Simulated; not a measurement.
**K8AlTa7O24: single-point calculation (part 1 of 2)**

K8AlTa7O24 (defect cell, 40 atoms in the cell), computed with DFT, HSE06, PAW, plane waves (unnamed code).

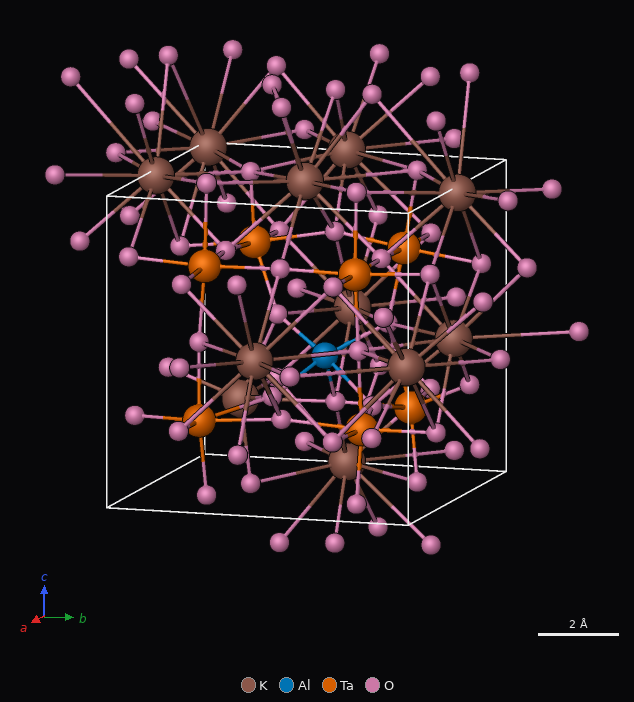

*The structure (ball-and-stick view of the cell of the calculation, seen slightly off an axis; bonded neighbours outside the cell are drawn too). An atom can appear more than once, as a periodic image.*

Input
```yaml
crystal:
  lattice:
    - [7.970878, 0.000000, 0.000000]
    - [0.000000, 7.970878, 0.000000]
    - [0.000000, 0.000000, 7.970878]
  atoms:
    - { symbol: K, position: [0.007391, 0.014593, 0.986081] }
    - { symbol: K, position: [0.994410, 0.992525, 0.505595] }
    - { symbol: K, position: [0.008410, 0.474744, 0.003036] }
    - { symbol: K, position: [0.997924, 0.489357, 0.497125] }
    - { symbol: K, position: [0.495400, 0.999413, 0.978598] }
    - { symbol: K, position: [0.500076, 0.988800, 0.512089] }
    - { symbol: K, position: [0.492464, 0.492433, 0.987676] }
    - { symbol: K, position: [0.317037, 0.222087, 0.245432] }
    - { symbol: Al, position: [0.393126, 0.526808, 0.413137] }
    - { symbol: Ta, position: [0.250857, 0.246797, 0.737523] }
    - { symbol: Ta, position: [0.218306, 0.754419, 0.229200] }
    - { symbol: Ta, position: [0.244473, 0.740917, 0.744566] }
    - { symbol: Ta, position: [0.771061, 0.232562, 0.253014] }
    - { symbol: Ta, position: [0.746263, 0.242800, 0.745017] }
    - { symbol: Ta, position: [0.728971, 0.758072, 0.246822] }
    - { symbol: Ta, position: [0.745455, 0.740950, 0.745197] }
    - { symbol: O, position: [0.262143, 0.237714, 0.964063] }
    - { symbol: O, position: [0.325553, 0.347939, 0.524343] }
    - { symbol: O, position: [0.249059, 0.786129, 0.997115] }
    - { symbol: O, position: [0.267069, 0.694957, 0.504747] }
    - { symbol: O, position: [0.746015, 0.249001, 0.010679] }
    - { symbol: O, position: [0.751742, 0.225531, 0.501529] }
    - { symbol: O, position: [0.737437, 0.742952, 0.007992] }
    - { symbol: O, position: [0.750730, 0.753853, 0.502446] }
    - { symbol: O, position: [0.993456, 0.235888, 0.257396] }
    - { symbol: O, position: [0.004131, 0.249704, 0.730730] }
    - { symbol: O, position: [0.977452, 0.741368, 0.248172] }
    - { symbol: O, position: [0.999784, 0.751092, 0.750358] }
    - { symbol: O, position: [0.574769, 0.410665, 0.306275] }
    - { symbol: O, position: [0.513139, 0.236571, 0.754868] }
    - { symbol: O, position: [0.493624, 0.716067, 0.278866] }
    - { symbol: O, position: [0.501410, 0.748871, 0.754999] }
    - { symbol: O, position: [0.247035, 0.959674, 0.318733] }
    - { symbol: O, position: [0.249891, 0.999440, 0.709935] }
    - { symbol: O, position: [0.249398, 0.515472, 0.240527] }
    - { symbol: O, position: [0.240597, 0.509974, 0.784386] }
    - { symbol: O, position: [0.707151, 0.997902, 0.245786] }
    - { symbol: O, position: [0.756847, 0.993840, 0.762540] }
    - { symbol: O, position: [0.733888, 0.493568, 0.265237] }
    - { symbol: O, position: [0.755359, 0.495786, 0.751691] }
  symmetry: { detect: false }
kpoints:
  mp_grid: { grid: [1, 1, 1], shift: [0.25, 0.25, 0.25] }
hamiltonian:
  xc: hse06
scf:
  occupations: { method: fermi_dirac, width: 0.01 }
output:
  forces: true
  eigenvalues: true
  populations: true
  eigenstates: { kpoints: [[0.25, 0.25, 0.25]], e_range: [-6.0, 6.0], localisation: true }
```

Machine: 1 × NVIDIA H100 80GB HBM3, 4 threads of AMD EPYC, 41 GiB of memory available, shared host.

Launch command:
```bash
dft run in.yaml --threads 4 --pin off --max-ram 38950MiB --runs-dir r --events-out ev --progress --plain --backend cuda --devices 0, --max-vram 37GiB
```

Output
```
Pseudopotentials: kind: paw
Functional definition: HSE06
  parameter a = 0.25
  parameter omega = 0.11/bohr
  exchange = pbe_x - a*pbe_x_sr(omega) + a*exact_x_sr(omega)
  correlation = pbe_c
Crystal: 40 atoms, lattice volume = 506.429 Å³
Basis set: ecut = 420 eV, 9843 PW (Γ), exchange–correlation on 108×108×108 points (8 copies of the dense FFT grid, shifted against one another)
Bands: 195, of which v1, the nominal top of the filled ones, is band 155 counted from 1 (154 counted from 0)
Symmetry: 1 space group operations
k-points: 1
Non-local potential: K, projectors of the file, l = 0: 3, l = 1: 2, l = 2: 2
Non-local potential: Al, projectors of the file, l = 0: 2, l = 1: 2, l = 2: 1
Non-local potential: Ta, projectors of the file, l = 0: 3, l = 1: 2, l = 2: 2, l = 3: 1
Non-local potential: O, projectors of the file, l = 0: 2, l = 1: 2, l = 2: 1
PAW form: soft (Blöchl's): semilocal exchange-correlation on the pseudo side does not see the compensation charge
PAW frozen core: K, regenerated for the run's functional, and the local potential with it (the file was generated under x = pbe(κ = 0.804, μ = 0.2195149727645171), c = pbe(β = 0.06672455060314922))
PAW frozen core: Al, regenerated for the run's functional, and the local potential with it (the file was generated under x = pbe(κ = 0.804, μ = 0.2195149727645171), c = pbe(β = 0.06672455060314922))
PAW frozen core: Ta, regenerated for the run's functional, and the local potential with it (the file was generated under x = pbe(κ = 0.804, μ = 0.2195149727645171), c = pbe(β = 0.06672455060314922))
PAW frozen core: O, regenerated for the run's functional, and the local potential with it (the file was generated under x = pbe(κ = 0.804, μ = 0.2195149727645171), c = pbe(β = 0.06672455060314922))
PAW one-centre angular grid: K, 110 points (default); XC on 64 Gauss nodes
PAW one-centre angular grid: Al, 110 points (default); XC on 64 Gauss nodes
PAW one-centre angular grid: Ta, 590 points (default); XC on 64 Gauss nodes
PAW one-centre angular grid: O, 110 points (default); XC on 96 Gauss nodes
Initial density: superposition of atomic densities (neutral atoms: chi_scale 0, normalization atom), corrected by the library's trained network
Initial wavefunctions: pseudopotential atomic-orbital guess
Functional: x = pbe(κ = 0.804, μ = 0.2195149727645171), c = pbe(β = 0.06672455060314922), warm-up for x = pbe(κ = 0.804, μ = 0.2195149727645171) + 0.25 (exact − pbe) at short range (hse, ω = 0.20786987370883472 Å⁻¹), c = pbe(β = 0.06672455060314922); HSE06 as pw.x's `hse` composes it (authors' and Libxc's form: `xc: wpbeh`)
SCF iter   1: F=—  HF=-96020.824614 eV  |F-HF|=—  |Δ(HF+E_count)|=         —  Δρ=4.99e-3  dr2=1.40e-1  ethr=1.77e-3  ⟨swp⟩=17.0  Hψ=946  notcnv=0
preconditioner: auto → none  [insulator: Δε(μ)=3.088 eV  Ē_g=13.470 eV  σ=0.010 eV  W_gap=1.00  n_scr=146 (ndim 8)  ℏωp=25.5 eV  f_vac=0.026  D(μ)=0.00/eV (n_scr^D=0)]
SCF iter   2: F=—  HF=-96020.823580 eV  |F-HF|=—  |Δ(HF+E_count)|=   1.03e-3  Δρ=4.84e-3  dr2=1.28e-1  ethr=4.53e-5  ⟨swp⟩=8.0  Hψ=660  notcnv=0
iter 3 solved again at ethr=2.26e-6 eV; its pass at ethr=4.13e-5 eV (dr2=7.01e-3 eV) is discarded
SCF iter   3: F=—  HF=-96020.799047 eV  |F-HF|=—  |Δ(HF+E_count)|=   2.45e-2  Δρ=1.59e-3  dr2=7.07e-3  ethr=2.26e-6  ⟨swp⟩=5.0  Hψ=918  notcnv=0
SCF iter   4: F=—  HF=-96020.799548 eV  |F-HF|=—  |Δ(HF+E_count)|=   5.00e-4  Δρ=8.26e-4  dr2=2.67e-3  ethr=2.26e-6  ⟨swp⟩=7.0  Hψ=524  notcnv=0
SCF iter   5: F=-96020.799414 eV  HF=-96020.799368 eV  |F-HF|=4.65e-5  |Δ(HF+E_count)|=   1.80e-4  Δρ=2.55e-4  dr2=1.44e-4  ethr=8.63e-7  ⟨swp⟩=6.0  Hψ=437  notcnv=0
SCF 1 stopped early in 5 iterations: F = -96020.799414 eV  dr2 = 1.44e-4
  greatest PAW one-centre occupation: 0.998 electrons in one spin orbital (limit 2), on the Ta atom at site 12 (counted from 0), in its partial waves of l = 0
Initial density: handed on by an earlier stage of this run
Initial wavefunctions: those handed on with the density
Functional: x = pbe(κ = 0.804, μ = 0.2195149727645171) + 0.25 (exact − pbe) at short range (hse, ω = 0.20786987370883472 Å⁻¹), c = pbe(β = 0.06672455060314922); HSE06 as pw.x's `hse` composes it (authors' and Libxc's form: `xc: wpbeh`)
Exchange kernel: α = 0.2500, screened, ω = 0.2079 Å⁻¹, Wigner–Seitz truncation, v(0) = 776.2498 eV·Å³, q-mesh 1×1×1, nearest image of the exchange supercell L = 7.97 Å, pair-density grid 40×40×40, without the augmentation charges, whose exchange is taken in its separable form (sized by the pseudopotential files, 54×54×54 at the most)
Frozen-core exchange: fock
SCF iter   1: F=—  HF=-96028.401569 eV  |F-HF|=—  |Δ(HF+E_count)|=         —  Δρ=1.19e-2  dr2=1.17e0  ethr=4.66e-7  ⟨swp⟩=11.0  Hψ=1119  notcnv=0
preconditioner: auto → none  [insulator: Δε(μ)=4.776 eV  Ē_g=15.797 eV  σ=0.010 eV  W_gap=1.00  n_scr=146 (ndim 8)  ℏωp=25.5 eV  f_vac=0.026  D(μ)=0.00/eV (n_scr^D=0)]
SCF iter   2: F=—  HF=-96028.156065 eV  |F-HF|=—  |Δ(HF+E_count)|=   2.46e-1  Δρ=1.03e-2  dr2=5.13e-1  ethr=4.66e-7  ⟨swp⟩=9.0  Hψ=1000  notcnv=0
SCF iter   3: F=—  HF=-96028.051787 eV  |F-HF|=—  |Δ(HF+E_count)|=   1.04e-1  Δρ=2.88e-3  dr2=4.46e-2  ethr=4.66e-7  ⟨swp⟩=6.0  Hψ=888  notcnv=0
SCF iter   4: F=—  HF=-96028.172383 eV  |F-HF|=—  |Δ(HF+E_count)|=   1.21e-1  Δρ=2.24e-3  dr2=2.81e-2  ethr=4.66e-7  ⟨swp⟩=6.0  Hψ=764  notcnv=0
SCF iter   5: F=—  HF=-96028.164610 eV  |F-HF|=—  |Δ(HF+E_count)|=   7.77e-3  Δρ=6.29e-4  dr2=1.73e-3  ethr=4.66e-7  ⟨swp⟩=5.0  Hψ=701  notcnv=0
SCF iter   6: F=—  HF=-96028.165930 eV  |F-HF|=—  |Δ(HF+E_count)|=   1.32e-3  Δρ=4.56e-4  dr2=7.93e-4  ethr=4.66e-7  ⟨swp⟩=6.0  Hψ=537  notcnv=0
SCF iter   7: F=—  HF=-96028.165758 eV  |F-HF|=—  |Δ(HF+E_count)|=   1.72e-4  Δρ=1.24e-4  dr2=7.56e-5  ethr=2.46e-7  ⟨swp⟩=3.0  Hψ=359  notcnv=0
SCF iter   8: F=—  HF=-96028.165875 eV  |F-HF|=—  |Δ(HF+E_count)|=   1.17e-4  Δρ=1.33e-4  dr2=1.02e-4  ethr=1.56e-8  ⟨swp⟩=6.0  Hψ=471  notcnv=0
SCF iter   9: F=-96028.165847 eV  HF=-96028.165855 eV  |F-HF|=7.52e-6  |Δ(HF+E_count)|=   2.03e-5  Δρ=3.86e-5  dr2=1.24e-5  ethr=1.56e-8  ⟨swp⟩=4.0  Hψ=419  notcnv=0
SCF 2 stopped early in 9 iterations: F = -96028.165847 eV  dr2 = 1.24e-5
  Residual-converged pass: ⟨swp⟩=4.0  Hψ=528  notcnv=0  max |occ|·‖R‖ = 5.4e-6 eV (tolerance 6.7e-6 eV)  dr2=1.25e-5  dr2_onsite=4.21e-7  max |Δocc| = 0.0e0
  greatest PAW one-centre occupation: 0.997 electrons in one spin orbital (limit 2), on the Ta atom at site 12 (counted from 0), in its partial waves of l = 0
hybrid outer 1: dexx = +1.328e-1 eV, tail = 9.78e-5 eV
SCF iter   1: F=—  HF=-96028.164647 eV  |F-HF|=—  |Δ(HF+E_count)|=         —  Δρ=3.37e-5  dr2=3.99e-6  ethr=1.58e-7  ⟨swp⟩=8.0  Hψ=536  notcnv=0
preconditioner: auto → none  [insulator: Δε(μ)=4.410 eV  Ē_g=15.612 eV  σ=0.010 eV  W_gap=1.00  n_scr=146 (ndim 8)  ℏωp=25.5 eV  f_vac=0.030  D(μ)=0.00/eV (n_scr^D=0)]
SCF iter   2: F=—  HF=-96028.164647 eV  |F-HF|=—  |Δ(HF+E_count)|=   2.41e-7  Δρ=1.40e-5  dr2=4.58e-7  ethr=8.98e-10  ⟨swp⟩=3.0  Hψ=413  notcnv=0
SCF iter   3: F=—  HF=-96028.164648 eV  |F-HF|=—  |Δ(HF+E_count)|=   1.41e-6  Δρ=9.57e-6  dr2=4.21e-7  ethr=8.69e-11  ⟨swp⟩=8.0  Hψ=566  notcnv=0
SCF iter   4: F=—  HF=-96028.164648 eV  |F-HF|=—  |Δ(HF+E_count)|=   5.90e-8  Δρ=3.90e-6  dr2=9.83e-8  ethr=8.69e-11  ⟨swp⟩=4.0  Hψ=436  notcnv=0
SCF iter   5: F=—  HF=-96028.164648 eV  |F-HF|=—  |Δ(HF+E_count)|=   2.05e-8  Δρ=1.09e-6  dr2=5.12e-9  ethr=2.79e-11  ⟨swp⟩=3.0  Hψ=427  notcnv=0
SCF iter   6: F=—  HF=-96028.164648 eV  |F-HF|=—  |Δ(HF+E_count)|=   1.61e-8  Δρ=1.06e-6  dr2=3.55e-9  ethr=7.15e-12 (applied; sched 1.03e-12)  ⟨swp⟩=9.0  Hψ=505  notcnv=0
SCF iter   7: F=-96028.164648 eV  HF=-96028.164648 eV  |F-HF|=1.31e-10  |Δ(HF+E_count)|=  7.42e-10  Δρ=3.62e-7  dr2=2.73e-10  ethr=4.95e-12 (applied; sched 1.03e-12)  ⟨swp⟩=2.0  Hψ=350  notcnv=0
SCF 3 converged in 7 iterations: F = -96028.164648 eV  dr2 = 2.73e-10
  Residual-converged pass: ⟨swp⟩=3.0  Hψ=418  notcnv=0  max |occ|·‖R‖ = 7.6e-7 eV (tolerance 1.2e-6 eV)  dr2=3.15e-10  dr2_onsite=2.90e-11  max |Δocc| = 0.0e0
```

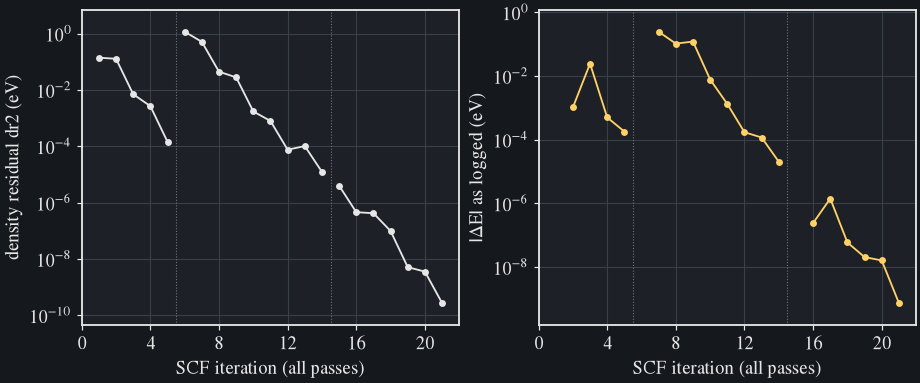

*Convergence of the self-consistent field: density residual dr2 and size of the energy change against the SCF iteration. The run starts with a semilocal functional; after that each stretch between dotted lines is one SCF of the hybrid functional between two exact rebuilds of the exchange operator by the outer loop. Early passes are stopped at a loose threshold.*

The passes take 5, 9 and 7 iterations.

Run time: the HSE06 single point behind this (40 atoms in its input) needed 16 s on one NVIDIA H100 GPU, with 4 threads of AMD EPYC 7R13. The machine was shared, so the time is rough. The unnamed code was a development build.
